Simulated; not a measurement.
**C5H10O2 (pivalic acid): B3LYP/6-31G(d) (spherical functions)**

What is the electronic atomisation energy of C5H10O2 (pivalic acid) at B3LYP/6-31G* (spherical functions)? 

Program for the calculation: unnamed code.

31 further runs of the same task are left out: 31 set aside as unsound or not needed. Runs told in other sessions of the task aren't counted.

**1. The molecule**

C5H10O2: 17 atoms, total charge 0, spin state singlet. As SMILES, `CC(C)(C)C(=O)O`. The coordinates come from a PBE0-D4/def2-TZVP relaxation. This is one conformer, not always the lowest.

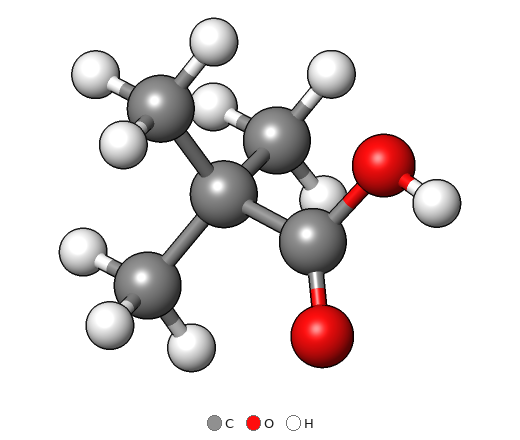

The structure, seen from a chosen angle (carbon grey, oxygen red, hydrogen white).

**2. The energy at B3LYP/6-31G(d) (spherical functions)**

run.yaml

```yaml
crystal:
  periodic: [false, false, false]
  atoms:
    - {symbol: C, position_ang: [0.953960, -0.215420, 1.171820]}
    - {symbol: C, position_ang: [0.048910, -0.106690, -0.058140]}
    - {symbol: C, position_ang: [0.700200, -0.786210, -1.253580]}
    - {symbol: C, position_ang: [-1.310030, -0.745560, 0.239770]}
    - {symbol: C, position_ang: [-0.162110, 1.361470, -0.379850]}
    - {symbol: O, position_ang: [0.135080, 1.907600, -1.407630]}
    - {symbol: O, position_ang: [-0.739280, 2.030750, 0.636640]}
    - {symbol: H, position_ang: [1.125160, -1.269570, 1.403300]}
    - {symbol: H, position_ang: [1.925340, 0.250840, 0.989670]}
    - {symbol: H, position_ang: [0.501090, 0.259740, 2.042720]}
    - {symbol: H, position_ang: [0.073700, -0.706770, -2.143210]}
    - {symbol: H, position_ang: [0.856840, -1.844570, -1.032190]}
    - {symbol: H, position_ang: [1.665020, -0.334150, -1.488050]}
    - {symbol: H, position_ang: [-1.170950, -1.807300, 0.457730]}
    - {symbol: H, position_ang: [-1.790460, -0.277080, 1.099430]}
    - {symbol: H, position_ang: [-1.981440, -0.663720, -0.618530]}
    - {symbol: H, position_ang: [-0.831030, 2.946640, 0.340090]}
basis:
  gaussian:
    orbitals: 6-31G_st_-spherical.json
hamiltonian:
  xc: {name: B3LYP}
accuracy: high
output: {orbitals: {seedname: orbitals}}
```

The basis set 6-31G* is read from a file made from the Basis Set Exchange's data (not shown).

Run with:

```console
$ dft run run.yaml --threads 1 --pin off --max-ram 3480MiB --events-out events.jsonl --progress --plain --runs-dir runs
```

The program printed:

```text
Warning: RAYON_NUM_THREADS=1 ignored (pool sized by the plan → 1); use --threads N
Functional definition: B3LYP
  name "B3LYP"
  parameter a0 = 0.2
  parameter ax = 0.72
  parameter ac = 0.81
  exchange = (1 - a0 - ax)*slater_x + ax*b88_x + a0*exact_x
  correlation = (1 - ac)*vwn_rpa_c + ac*lyp_c
2996 factors; integrals over basis functions are off by at most 3.6e-9 eV
mean field evaluation 1: about -9430.9480 eV, gradient 7.4e1 eV
mean field evaluation 2: about -9423.1364 eV, gradient 9.8e1 eV
mean field evaluation 4: about -9442.3655 eV, gradient 4.7e0 eV
mean field evaluation 8: about -9442.7982 eV, gradient 1.1e0 eV
mean field evaluation 16: about -9442.8015 eV, gradient 2.0e-4 eV
mean field -9442.80154723 eV, -347.0165562999 hartree, gradient 4.4e-8 eV, S^2 0.000000; 0 other end points of the search recorded, 0 dependent functions left out
reference -9442.80158656 eV, -347.0165577452 hartree; 28, 28 occupied and 90, 90 virtual orbitals, 2996 factors
Total energy: -9442.80158656 eV, -347.0165577452 hartree
```

It took 11 s on 1 thread of Intel Xeon Platinum 8559C (Emerald Rapids), shared host; peak memory 0.57 GiB.

**3. The C atom, same level**

run.yaml

```yaml
crystal:
  periodic: [false, false, false]
  atoms:
    - {symbol: C, position_ang: [0.000000, 0.000000, 0.000000]}
basis:
  gaussian:
    orbitals: 6-31G_st_-spherical.json
hamiltonian:
  xc: {name: B3LYP}
accuracy: high
magnetization:
  spin_polarized: true
  initial_magnetization: 2
```

The basis set 6-31G* is read from a file made from the Basis Set Exchange's data (not shown).

Run with:

```console
$ dft run run.yaml --threads 1 --pin off --max-ram 3480MiB --events-out events.jsonl --progress --plain --runs-dir runs
```

The program printed (excerpt; [...] marks lines left out):

```text
Warning: RAYON_NUM_THREADS=1 ignored (pool sized by the plan → 1); use --threads N
[... 7 set-up lines as earlier in the session ...]
96 factors; integrals over basis functions are off by at most 1.1e-9 eV
mean field evaluation 1: about -1029.7320 eV, gradient 3.6e0 eV
mean field evaluation 2: about -1029.7994 eV, gradient 1.0e0 eV
mean field evaluation 4: about -1029.8062 eV, gradient 2.3e-1 eV
mean field evaluation 8: about -1029.8066 eV, gradient 6.7e-6 eV
mean field -1029.80656969 eV, -37.8446934081 hartree, gradient 9.8e-9 eV, S^2 2.001951; 0 other end points of the search recorded, 0 dependent functions left out
reference -1029.80658741 eV, -37.8446940593 hartree; 4, 2 occupied and 10, 12 virtual orbitals, 96 factors
Total energy: -1029.80658741 eV, -37.8446940593 hartree
```

It took 0.2 s on 1 thread of Intel Xeon Platinum 8559C (Emerald Rapids), shared host.

**4. The H atom, same level**

run.yaml

```yaml
crystal:
  periodic: [false, false, false]
  atoms:
    - symbol: H
      position_ang: [0.000000, 0.000000, 0.000000]
basis:
  gaussian:
    orbitals: "6-31G*"
magnetization:
  spin_polarized: true
  initial_magnetization: 1
hamiltonian:
  xc: {name: B3LYP}
accuracy: high
```

Run with:

```console
$ dft run run.yaml --threads 1 --pin off --max-ram 3480MiB --events-out events.jsonl --progress --plain --runs-dir runs
```

The program printed (excerpt; [...] marks lines left out):

```text
Warning: RAYON_NUM_THREADS=1 ignored (pool sized by the plan → 1); use --threads N
[... 7 set-up lines as earlier in the session ...]
3 factors; integrals over basis functions are off by at most 5.4e-10 eV
mean field evaluation 1: about -13.6135 eV, gradient 2.1e-1 eV
mean field evaluation 2: about -13.6127 eV, gradient 2.0e-1 eV
mean field evaluation 4: about -13.6131 eV, gradient 4.2e-7 eV
mean field evaluation 8: about -13.6131 eV, gradient 8.0e-10 eV
mean field -13.61309805 eV, -0.5002721262 hartree, gradient 8.6e-9 eV, S^2 0.750000; 0 other end points of the search recorded, 0 dependent functions left out
reference -13.61311596 eV, -0.5002727842 hartree; 1, 0 occupied and 1, 2 virtual orbitals, 3 factors
Total energy: -13.61311596 eV, -0.5002727842 hartree
```

Run time: 0.1 s. Hardware: 1 thread of Intel Xeon Platinum 8559C (Emerald Rapids), shared host.

**5. The O atom**

job.yaml

```yaml
crystal:
  periodic: [false, false, false]
  atoms:
    - {symbol: O, position_ang: [0.000000, 0.000000, 0.000000]}
basis:
  gaussian: {orbitals: 6-31G_st_-spherical.json}
magnetization: {spin_polarized: true, initial_magnetization: 2}
hamiltonian: {xc: {name: B3LYP}}
accuracy: high
```

The basis set 6-31G* is read from a file made from the Basis Set Exchange's data (not shown).

Run the same way, it converges to -75.05940 Eh (log not shown).

**6. Outcome**

At B3LYP/6-31G* (spherical functions):

```
                     quantity          value
       molecule: total energy  -347.01656 Eh
        molecule: HOMO energy       -7.27 eV
        molecule: LUMO energy        0.46 eV
      molecule: HOMO–LUMO gap        7.73 eV
         C atom: total energy   -37.84469 Eh
                 C atom: ⟨S²⟩          2.002
         H atom: total energy    -0.50027 Eh
                 H atom: ⟨S²⟩          0.750
         O atom: total energy   -75.05940 Eh
                 O atom: ⟨S²⟩          2.002
electronic atomisation energy      72.697 eV
```

**Reading.** Taking the molecule apart into free atoms costs 72.70 eV (7014 kJ/mol), before zero-point energy and without spin-orbit coupling.
